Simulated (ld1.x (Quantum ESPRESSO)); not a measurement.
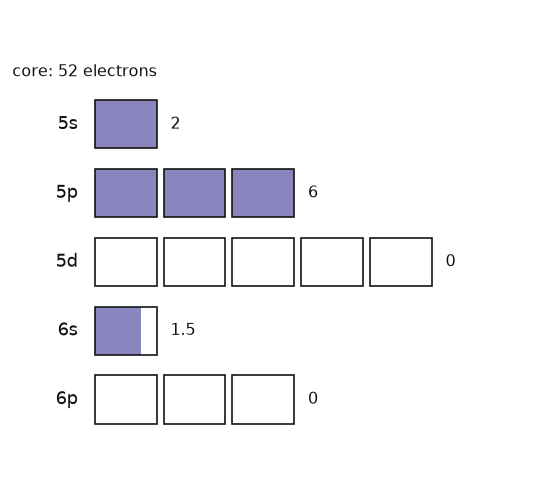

Fig. 1: The valence shells of the reference configuration: a box for each of the 2l + 1 orbitals, shaded by the share of the shell that is filled, with the electron count at the right.

Pseudopotential generation, with input and output: Sm

System: samarium (Sm, Z = 62), core [Kr] 4d10 4f6, reference valence 5s2 5p6 5d0 6s1.5 6p0 (an ion of charge +0.5), valence charge 10.
Method: ultrasoft potential, LDA (PZ), scalar-relativistic, made with ld1.x (Quantum ESPRESSO) 7.5.

### Input file
```
 &input
   title='Sm', zed=62., rel=1, dft='PZ', iswitch=3,
   config='[Xe] 4f6 5d0 6s1.5 6p0',
   nld=3, rlderiv=2.95, eminld=-5.0, emaxld=5.0, deld=0.02
 /
 &inputp
   pseudotype=3, tm=.true., lloc=-2, rcloc=2.05,
   nlcc=.true., new_core_ps=.true.,
   which_augfun='PSQ', rmatch_augfun=2.20,
   file_pseudopw='Sm.UPF', file_wfcaegen='ae.wfc', file_wfcncgen='nc.wfc', file_beta='beta', file_chi='chi', file_wfcusgen='us.wfc'
 /
6
5S  1  0   2.00   0.00  1.90  2.15  0.0
6S  2  0   1.50   0.00  1.90  2.15  0.0
5P  2  1   6.00   0.00  2.15  2.50  0.0
6P  3  1   0.00   0.00  2.15  2.50  0.0
5D  3  2   0.00   0.00  2.00  2.70  0.0
5D  3  2   0.00   0.75  2.00  2.70  0.0
 &test
   configts(1)='5s2 5p6 5d0 6s1.5 6p0'
 /
```

Command:
```bash
ld1.x < Sm.in > Sm.out
```

### Log
```
     Program LD1 v.7.5
     --------------------------- All-electron run ----------------------------

     Sm
     scalar relativistic calculation

     atomic number is 62.00
     dft =PZ   lsd =0 sic =0 latt =0  beta=0.20 tr2=1.0E-14
     Exchange-correlation= PZ
                           (   1   1   0   0   0   0   0)
     mesh =1259 r(mesh) =  99.27220 a.u. xmin = -7.00 dx = 0.01250
     1 Ry =  13.60569312 eV, c = 137.03599908

     n l     nl                  e(Ry)          e(Ha)          e(eV)
     1 0     1S 1( 2.00)     -3427.8217     -1713.9108    -46637.8897
     2 0     2S 1( 2.00)      -560.3992      -280.1996     -7624.6198
     2 1     2P 1( 6.00)      -500.1414      -250.0707     -6804.7708
     3 0     3S 1( 2.00)      -122.9095       -61.4548     -1672.2696
     3 1     3P 1( 6.00)      -104.0725       -52.0363     -1415.9786
     4 0     4S 1( 2.00)       -24.5584       -12.2792      -334.1341
     4 1     4P 1( 6.00)       -18.3642        -9.1821      -249.8573
     3 2     3D 1(10.00)       -78.5127       -39.2564     -1068.2203
     5 0     5S 1( 2.00)        -3.4075        -1.7038       -46.3614
     5 1     5P 1( 6.00)        -1.9320        -0.9660       -26.2864
     4 2     4D 1(10.00)        -9.6734        -4.8367      -131.6127
     4 3     4F 1( 6.00)        -0.4123        -0.2061        -5.6091
     5 2     5D 1( 0.00)        -0.3318        -0.1659        -4.5138
     6 0     6S 1( 1.50)        -0.4504        -0.2252        -6.1279
     6 1     6P 1( 0.00)        -0.2403        -0.1201        -3.2693

     final scf error:  3.7E-15 reached in  31 iterations

     Etot =  -20839.818023 Ry,  -10419.909012 Ha, -283540.168766 eV

     Ekin =   22272.687553 Ry,   11136.343777 Ha,  303035.351873 eV
     Encl =  -50735.185351 Ry,  -25367.592676 Ha, -690287.362431 eV
     Eh   =    8078.567030 Ry,    4039.283515 Ha,  109914.503878 eV
     Exc  =    -455.887255 Ry,    -227.943627 Ha,   -6202.662087 eV

     normalization and overlap integrals

     s(1S/1S) =  1.000000  <r> =   0.0228  <r2> =    0.0007  r(max) =   0.0144
     s(2S/2S) =  1.000000  <r> =   0.0971  <r2> =    0.0111  r(max) =   0.0819
     s(2P/2P) =  1.000000  <r> =   0.0855  <r2> =    0.0089  r(max) =   0.0662
     s(3S/3S) =  1.000000  <r> =   0.2552  <r2> =    0.0744  r(max) =   0.2341
     s(3P/3P) =  1.000000  <r> =   0.2535  <r2> =    0.0745  r(max) =   0.2283
     s(4S/4S) =  1.000000  <r> =   0.5795  <r2> =    0.3791  r(max) =   0.5408
     s(4P/4P) =  1.000000  <r> =   0.6136  <r2> =    0.4284  r(max) =   0.5615
     s(3D/3D) =  1.000000  <r> =   0.2311  <r2> =    0.0628  r(max) =   0.1869
     s(5S/5S) =  1.000000  <r> =   1.4084  <r2> =    2.2344  r(max) =   1.2654
     s(5P/5P) =  1.000000  <r> =   1.6611  <r2> =    3.1423  r(max) =   1.4339
     s(4D/4D) =  1.000000  <r> =   0.6711  <r2> =    0.5230  r(max) =   0.5903
     s(4F/4F) =  1.000000  <r> =   1.0118  <r2> =    1.4313  r(max) =   0.6129
     s(5D/5D) =  1.000000  <r> =   3.0103  <r2> =   11.0150  r(max) =   2.1660
     s(6S/6S) =  1.000000  <r> =   4.0410  <r2> =   18.4195  r(max) =   3.4829
     s(6P/6P) =  1.000000  <r> =   5.3016  <r2> =   31.7758  r(max) =   4.5853

     ------------------------ End of All-electron run ------------------------

     --------------------- Generating US pseudopotential ---------------------

      Generating local potential from pseudized AE potential:
      Matching radius rcloc =   2.0500
      Enforcing V''(0)=0 (lloc=-2)

      Local pseudo, rcloc= 2.060 Estimated cut-off energy=     7.50 Ry

      Computing core charge for nlcc:

       r > 1.08 : true rho core
      Core charge pseudized with two Bessel functions
      Integrated core pseudo-charge :  22.88
      Wfc-us  5S rcutus= 2.166  Estimated cut-off energy=    11.61 Ry
      Wfc-us  6S rcutus= 2.166  Estimated cut-off energy=    23.14 Ry
      Wfc-us  5P rcutus= 2.516  Estimated cut-off energy=    13.36 Ry
      Wfc-us  6P rcutus= 2.516  Estimated cut-off energy=    24.48 Ry
      Wfc-us  5D rcutus= 2.712  Estimated cut-off energy=    15.36 Ry
      Wfc-us  5D rcutus= 2.712  Estimated cut-off energy=    21.63 Ry

 %%%%%%%%%%%%%%%%%%%%%%%%%%%%%%%%%%%%%%%%%%%%%%%%%%%%%%%%%%%%%%%%%%%%%%%%%%%%%%
     Error in routine find_q (1):
     problem finding q
 %%%%%%%%%%%%%%%%%%%%%%%%%%%%%%%%%%%%%%%%%%%%%%%%%%%%%%%%%%%%%%%%%%%%%%%%%%%%%%

     stopping ...
```

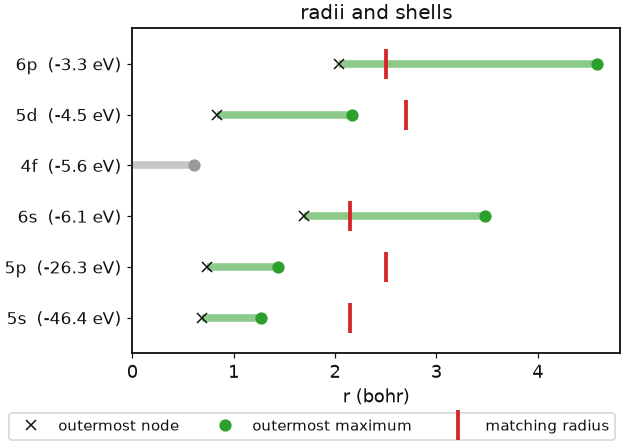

Fig. 2: Outer shells of the all-electron reference atom: each bar runs from the outermost node (or the nucleus) to the outermost maximum of u(r); the tick is the radius chosen for the pseudo-wave. Shells without a tick have no pseudo-wave of their own. Levels, nodes and maxima are from ld1.x, scalar-relativistic.

- Radii against the shells: 5s: 2.15 bohr, outside the maximum; 5p: 2.50 bohr, outside the maximum; 6s: 2.15 bohr, between node and maximum; 5d: 2.70 bohr, outside the maximum; 6p: 2.50 bohr, between node and maximum.

### Outcome

```tsv
quantity	value
outcome	ended with an error
hardware	1 CPU thread, shared host
```

### What went wrong

The generator stopped with the message “find_q: problem finding q”. In words: no Bessel wave vectors were found that match the logarithmic derivative at the chosen radius. The open f shell is frozen into the core, so the potential fits one valence alone and carries no f magnetism.

Time and hardware: the run behind this lasted 0.18 s of wall time on one thread (processor not recorded).
